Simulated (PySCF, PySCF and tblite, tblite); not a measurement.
# F2GeH4OSi: conformers and averaged spectra

Which conformers does F2GeH4OSi (`F[SiH2][O][GeH2][F]`) populate, and what do their averaged NMR parameters look like?

Programs: PySCF 2.14.0 with density-fitted response routines of our own, and tblite 0.8.0. All values are computed, except where a source is named. Atoms count from 0 throughout.

### 1 The starting structure

9 atoms, charge 0, multiplicity 1; geometry from: UFF geometry.

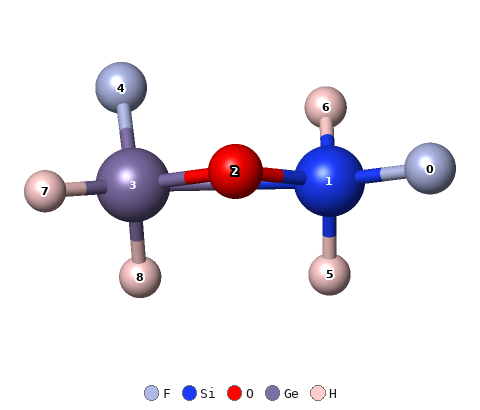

The starting geometry (fluorine light blue, silicon blue, oxygen red, germanium purple, hydrogen pink), atoms numbered.

### 2 GFN2-xTB relaxation, conformer 1

What the job is given:

```
{"job": {"xc": "GFN2-xTB", "basis": "xTB", "kind": "relax"}, "charge": 0, "multiplicity": 1}
F      2.902600     0.226100     0.648200
Si     1.363300     0.234200    -0.077900
O      0.224200    -0.378800     1.058200
Ge    -1.362000    -0.314900     0.194400
F     -1.855400     1.344300    -0.034100
H      1.399900    -0.626700    -1.267400
H      1.025500     1.611000    -0.457400
H     -2.421200    -1.035400     1.073400
H     -1.263300    -1.053800    -1.162700
```

The run is started by

```console
OMP_NUM_THREADS=1 python ens_run.py task.json out
```

One launch serves the whole session.

Log:

```text
step      E/eV     max force
  0    -527.72456    2.432
  1    -527.93939    1.676
  2    -528.07051    2.061
  3    -528.12192    0.879
  4    -528.17381    0.490
  5    -528.20502    0.662
  6    -528.23700    0.569
  7    -528.26655    0.412
  8    -528.28537    0.454
  9    -528.29922    0.338
 10    -528.30917    0.331
 11    -528.32021    0.299
 12    -528.33328    0.326
 13    -528.34898    0.442
 14    -528.37073    0.558
 15    -528.40259    0.538
 16    -528.43304    0.459
 17    -528.44737    0.267
 18    -528.45395    0.201
 19    -528.45967    0.225
 20    -528.46638    0.355
 21    -528.47571    0.480
 22    -528.48516    0.328
 23    -528.49146    0.180
 24    -528.49472    0.178
 25    -528.49805    0.198
 26    -528.50239    0.242
 27    -528.50681    0.207
 28    -528.50889    0.109
 29    -528.50952    0.091
 30    -528.50993    0.076
 31    -528.51026    0.059
 32    -528.51093    0.061
 33    -528.51127    0.059
 34    -528.51164    0.050
 35    -528.51198    0.058
 36    -528.51245    0.084
 37    -528.51299    0.100
 38    -528.51358    0.089
 39    -528.51420    0.084
 40    -528.51495    0.073
 41    -528.51590    0.084
 42    -528.51612    0.161
 43    -528.51742    0.240
 44    -528.51859    0.139
 45    -528.52052    0.096
 46    -528.52234    0.129
 47    -528.52397    0.203
 48    -528.52735    0.187
 49    -528.53056    0.099
 50    -528.53210    0.087
 51    -528.53302    0.126
 52    -528.53413    0.140
 53    -528.53556    0.104
 54    -528.53809    0.086
 55    -528.53909    0.104
 56    -528.53970    0.062
 57    -528.53994    0.028
 58    -528.53994    0.028
 59    -528.53999    0.020
 60    -528.54009    0.026
 61    -528.54014    0.025
 62    -528.54025    0.029
 63    -528.54034    0.032
 64    -528.54042    0.027
 65    -528.54048    0.028
 66    -528.54052    0.018
 67    -528.54055    0.016
 68    -528.54058    0.018
 69    -528.54061    0.019
 70    -528.54066    0.023
 71    -528.54072    0.026
 72    -528.54080    0.028
 73    -528.54091    0.039
 74    -528.54101    0.033
 75    -528.54109    0.028
 76    -528.54117    0.036
 77    -528.54130    0.042
 78    -528.54150    0.055
 79    -528.54170    0.050
 80    -528.54181    0.025
 81    -528.54187    0.025
 82    -528.54192    0.028
 83    -528.54201    0.044
 84    -528.54211    0.041
 85    -528.54217    0.019
 86    -528.54218    0.008
 87    -528.54219    0.008
 88    -528.54220    0.013
 89    -528.54221    0.016
 90    -528.54222    0.013
 91    -528.54223    0.005
 92    -528.54223    0.004
```

The energy fell by 0.818 eV, and the atoms moved 0.90 Å (root mean square).

**GFN2-xTB relaxation, conformer 2**

What the job is given:

```
{"job": {"xc": "GFN2-xTB", "basis": "xTB", "kind": "relax"}, "charge": 0, "multiplicity": 1}
F     -1.865600     1.479800     0.212700
Si    -1.624800    -0.100300     0.199500
O     -0.070600    -0.397300    -0.250600
Ge     1.638900    -0.138500    -0.130700
F      1.868600     1.577200    -0.228700
H     -2.430600    -0.653600    -0.888600
H     -1.851900    -0.539600     1.579500
H      2.232900    -0.710100    -1.394500
H      2.153600    -0.512500     1.243300
```

Log:

```text
step      E/eV     max force
  0    -528.47045    0.543
  1    -528.47906    0.237
  2    -528.48571    0.241
  3    -528.48824    0.172
  4    -528.48929    0.059
  5    -528.48967    0.058
  6    -528.49016    0.069
  7    -528.49041    0.055
  8    -528.49072    0.052
  9    -528.49101    0.044
 10    -528.49125    0.038
 11    -528.49134    0.024
 12    -528.49137    0.014
 13    -528.49140    0.022
 14    -528.49144    0.026
 15    -528.49147    0.017
 16    -528.49149    0.010
 17    -528.49150    0.007
 18    -528.49150    0.007
 19    -528.49151    0.009
 20    -528.49152    0.016
 21    -528.49154    0.021
 22    -528.49156    0.017
 23    -528.49157    0.013
 24    -528.49158    0.012
 25    -528.49159    0.012
 26    -528.49161    0.019
 27    -528.49164    0.027
 28    -528.49169    0.027
 29    -528.49174    0.021
 30    -528.49176    0.014
 31    -528.49178    0.014
 32    -528.49180    0.022
 33    -528.49183    0.022
 34    -528.49185    0.013
 35    -528.49186    0.005
 36    -528.49186    0.004
```

The energy fell by 0.021 eV, and the atoms moved 0.04 Å (root mean square).

### 3 Shieldings, conformer 1: mPW1PW91/pcSseg-1 in water

What the job is given:

```
{"job": {"xc": "mPW1PW91", "basis": "pcSseg-1", "solvent": "water", "kind": "nmr", "pop": true}, "charge": 0, "multiplicity": 1}
F      2.042173    -0.127691     1.225530
Si     1.555893     0.332079    -0.233045
O      0.073805    -0.288128    -0.450044
Ge    -1.533068    -0.446933     0.128697
F     -2.205257     1.151526    -0.000249
H      2.373793    -0.368854    -1.202217
H      1.535148     1.780973    -0.197524
H     -1.578099    -0.754495     1.591484
H     -2.250827    -1.272482    -0.887812
```

Log:

```text
coarse grid: 39496 points
cycle   1  E = -2643.6060120776  dE = -2.033e-01  |g| = 1.366e+00  |ddm| = 2.898e+00
cycle   2  E = -2643.2879482750  dE =  3.181e-01  |g| = 1.941e+00  |ddm| = 1.790e+00
cycle   3  E = -2643.8237049181  dE = -5.358e-01  |g| = 1.905e-01  |ddm| = 1.202e+00
cycle   4  E = -2643.8286500420  dE = -4.945e-03  |g| = 8.288e-02  |ddm| = 1.467e-01
cycle   5  E = -2643.8294866436  dE = -8.366e-04  |g| = 2.146e-02  |ddm| = 4.954e-02
cycle   6  E = -2643.8295484001  dE = -6.176e-05  |g| = 3.715e-03  |ddm| = 1.215e-02
cycle   7  E = -2643.8295500961  dE = -1.696e-06  |g| = 1.188e-03  |ddm| = 2.809e-03
final grid: 80872 points
cycle   8  E = -2643.8295820931  dE =  8.243e-08  |g| = 1.522e-03  |ddm| = 1.663e-03
cycle   9  E = -2643.8295817075  dE =  3.856e-07  |g| = 2.249e-03  |ddm| = 1.917e-03
cycle  10  E = -2643.8295824125  dE = -7.051e-07  |g| = 1.223e-04  |ddm| = 1.144e-03
cycle  11  E = -2643.8295824146  dE = -2.073e-09  |g| = 3.565e-05  |ddm| = 8.986e-05
cycle  12  E = -2643.8295824148  dE = -2.078e-10  |g| = 2.823e-06  |ddm| = 2.218e-05
converged SCF energy = -2643.8295824148

GIAO shielding tensors (ppm)
atom      isotropic    diamagn.    paramagn.     s11        s22        s33       span
  0 F      340.923     471.386    -130.463    263.888    356.360    402.522    138.634
  1 Si     374.401     878.932    -504.532    360.906    368.137    394.159     33.253
  2 O      250.941     403.625    -152.684    208.644    222.442    321.736    113.091
  3 Ge    1318.962    2755.365   -1436.403   1263.328   1314.434   1379.125    115.797
  4 F      368.504     478.074    -109.570    287.210    381.748    436.555    149.345
  5 H       26.752      29.064      -2.312     22.876     24.546     32.835      9.959
  6 H       26.629      29.596      -2.967     22.904     24.764     32.219      9.315
  7 H       25.837      27.702      -1.865     19.214     20.810     37.487     18.273
  8 H       26.049      27.220      -1.171     19.273     20.699     38.173     18.900
```

It took 10 s on 1 thread of Arm Neoverse V2, shared host; peak memory 0.79 GiB.

In short: HOMO -9.15 eV, LUMO 0.51 eV; dipole 1.85 D.

### 4 Shieldings, conformer 2: mPW1PW91/pcSseg-1 in water

What the job is given:

```
{"job": {"xc": "mPW1PW91", "basis": "pcSseg-1", "solvent": "water", "kind": "nmr", "pop": false}, "charge": 0, "multiplicity": 1}
F     -1.885192     1.475624     0.224979
Si    -1.615556    -0.099598     0.199063
O     -0.066493    -0.366739    -0.192367
Ge     1.628567    -0.134937    -0.127731
F      1.895543     1.571815    -0.253095
H     -2.379115    -0.649494    -0.903166
H     -1.861792    -0.563295     1.552775
H      2.181451    -0.724237    -1.383548
H      2.153201    -0.504072     1.224964
```

Log:

```text
coarse grid: 39496 points
cycle   1  E = -2643.6071271145  dE = -1.954e-01  |g| = 1.364e+00  |ddm| = 2.911e+00
cycle   2  E = -2643.2914945336  dE =  3.156e-01  |g| = 1.936e+00  |ddm| = 1.775e+00
cycle   3  E = -2643.8231876968  dE = -5.317e-01  |g| = 1.903e-01  |ddm| = 1.192e+00
cycle   4  E = -2643.8281429622  dE = -4.955e-03  |g| = 8.148e-02  |ddm| = 1.455e-01
cycle   5  E = -2643.8289390612  dE = -7.961e-04  |g| = 2.108e-02  |ddm| = 4.844e-02
cycle   6  E = -2643.8289989223  dE = -5.986e-05  |g| = 3.716e-03  |ddm| = 1.195e-02
cycle   7  E = -2643.8290006303  dE = -1.708e-06  |g| = 1.150e-03  |ddm| = 2.788e-03
final grid: 80872 points
cycle   8  E = -2643.8290349450  dE =  1.048e-07  |g| = 1.544e-03  |ddm| = 1.624e-03
cycle   9  E = -2643.8290345633  dE =  3.817e-07  |g| = 2.266e-03  |ddm| = 1.923e-03
cycle  10  E = -2643.8290352726  dE = -7.093e-07  |g| = 1.158e-04  |ddm| = 1.138e-03
cycle  11  E = -2643.8290352745  dE = -1.874e-09  |g| = 3.398e-05  |ddm| = 8.667e-05
cycle  12  E = -2643.8290352747  dE = -1.869e-10  |g| = 2.890e-06  |ddm| = 2.087e-05
converged SCF energy = -2643.8290352747

GIAO shielding tensors (ppm)
atom      isotropic    diamagn.    paramagn.     s11        s22        s33       span
  0 F      337.535     471.258    -133.723    254.592    356.823    401.190    146.598
  1 Si     378.392     878.934    -500.543    365.395    370.335    399.445     34.050
  2 O      254.694     403.881    -149.186    164.478    226.162    373.442    208.964
  3 Ge    1323.556    2755.210   -1431.654   1267.395   1311.299   1391.974    124.579
  4 F      364.983     478.074    -113.090    277.749    379.476    437.726    159.977
  5 H       26.740      29.178      -2.438     22.910     24.566     32.745      9.835
  6 H       26.669      29.347      -2.678     23.046     24.502     32.460      9.414
  7 H       26.038      27.287      -1.250     19.307     20.679     38.127     18.820
  8 H       25.896      27.432      -1.535     19.353     20.548     37.788     18.435
```

It took 8.1 s on 1 thread of Arm Neoverse V2, shared host; peak memory 0.8 GiB.

This run: HOMO -8.86 eV, LUMO 0.71 eV; dipole 4.19 D.

### 5 The ensemble: properties at mPW1PW91/pcSseg-1 in water

What the job is given:

```
{"job": {"study": "conf", "smiles": "F[SiH2][O][GeH2][F]", "search": {"seed": 951, "n_embed": 90, "ff_keep": 18, "window": 3.0, "nmax": 10, "temps": [200, 250, 298.15, 350, 400], "t_ref": 298.15, "order": 0.001}, "level": {"nmr": {"xc": "mPW1PW91", "basis": "pcSseg-1", "solvent": "water"}}, "kind": "conf"}, "charge": 0, "multiplicity": 1}
F      2.042173    -0.127691     1.225530
Si     1.555893     0.332079    -0.233045
O      0.073805    -0.288128    -0.450044
Ge    -1.533068    -0.446933     0.128697
F     -2.205257     1.151526    -0.000249
H      2.373793    -0.368854    -1.202217
H      1.535148     1.780973    -0.197524
H     -1.578099    -0.754495     1.591484
H     -2.250827    -1.272482    -0.887812
```

Log:

```text
conformer  sym    E(xTB)   E(DFT)   G(298.15 K)  weight  dipole/D
    1     C1      0.000    0.000    0.000   0.5811    1.846
    2     C1      1.162    0.343    0.194   0.4189    4.195

mean shielding (ppm) by class
class atoms           200 K      250 K   298.15 K      350 K      400 K
  0 F  0            339.694    339.578    339.504    339.448    339.409
  1 Si 1            375.848    375.985    376.073    376.139    376.184
  2 O  2            252.302     252.43    252.513    252.575    252.618
  3 Ge 3           1320.628   1320.785   1320.886   1320.962   1321.015
  4 F  4            367.227    367.107    367.029    366.971    366.931
  5 H  5,6           26.696     26.696     26.697     26.697     26.697
  6 H  7,8           25.952     25.952     25.953     25.953     25.954
```

The search (ETKDG and KDG, UFF, GFN2-xTB) embedded 90 structures, kept 5 distinct ones after the force field and 2 after xTB; 2 were carried on (window 3.0 kcal/mol at the search's own energies). Energies: mPW1PW91/pcSseg-1 in water.

Conformer by conformer (298 K):

```csv
no.,group,mirror pair,ΔE xTB,ΔE DFT,ΔG,weight (%),μ (D),F0–Si1–O2–Ge3 (°),Si1–O2–Ge3–F4 (°),"A, B, C (GHz)"
1,C1,yes,0.00,0.00,0.00,58.1,1.85,55,67,"5.98, 1.17, 1.12"
2,C1,yes,1.16,0.34,0.19,41.9,4.20,45,-48,"5.58, 1.26, 1.06"
```

Energies in kcal/mol. ΔG holds xTB vibrations and rotation, symmetry numbers and mirror pairs.

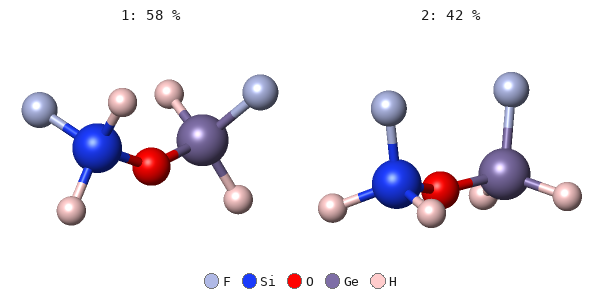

Conformers, most populated first.

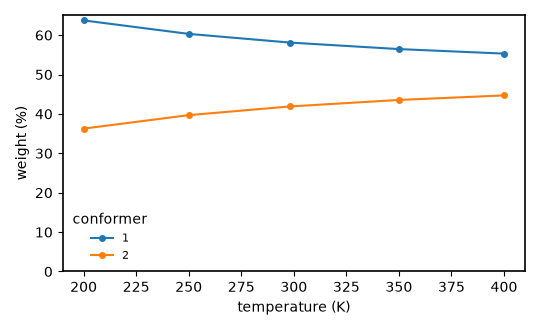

Weights against temperature.

How the weights hang on the way they are made:

```csv
scheme,1,2,mean μ (D)
DFT free energy,58,42,2.83
"DFT energy, symmetry counted",64,36,2.69
DFT energy alone,64,36,2.69
"xTB energy, symmetry counted",88,12,2.14
xTB free energy,85,15,2.21
lowest conformer only,100,0,1.85
equal weights,50,50,3.02
```

Shifts against references run at the same level (1H TMS 31.74, 29Si TMS 347.7 ppm of shielding), by class of atoms, at 298 K:

```csv
atoms,environment,no. 1,no. 2,average
"H7, H8","hydrogen on a germanium bonded to F, O",5.80,5.77,5.79
"H5, H6","hydrogen on a silicon bonded to F, O",5.05,5.03,5.04
F0,fluorine bonded to Si,340.9 (σ),337.5 (σ),339.5 (σ)
F4,fluorine bonded to Ge,368.5 (σ),365.0 (σ),367.0 (σ)
Si1,"silicon bonded to F, O, 2 H",-26.7,-30.7,-28.4
O2,"oxygen bonded to Ge, Si",250.9 (σ),254.7 (σ),252.5 (σ)
Ge3,"germanium bonded to F, O, 2 H",1319 (σ),1324 (σ),1321 (σ)
```

### 6 Results

| quantity | value |
| --- | --- |
| conformers | 2; the first in weight is no. 1 (C1), 58 % at 298 K |
| root-mean-square dipole | 3.06 D |
| averaged 1H shifts (mPW1PW91/pcSseg-1 in water) | 5.79, 5.04 ppm |
| averaged 29Si shifts (mPW1PW91/pcSseg-1 in water) | -28.4 ppm |

What this shows: At 298 K conformer 1 holds 58 % of the ensemble (64 % at 200 K, 55 % at 400 K). Among conformers over 5 %, H7, H8 differ by 0.02 ppm, while the average moves by 0.00 ppm from 200 to 400 K. Conformer 2 (42 % of the weight) has an imaginary mode: no true minimum, yet counted in the averages. Spin-orbit coupling is left out, which matters at and beside the heavy atoms.
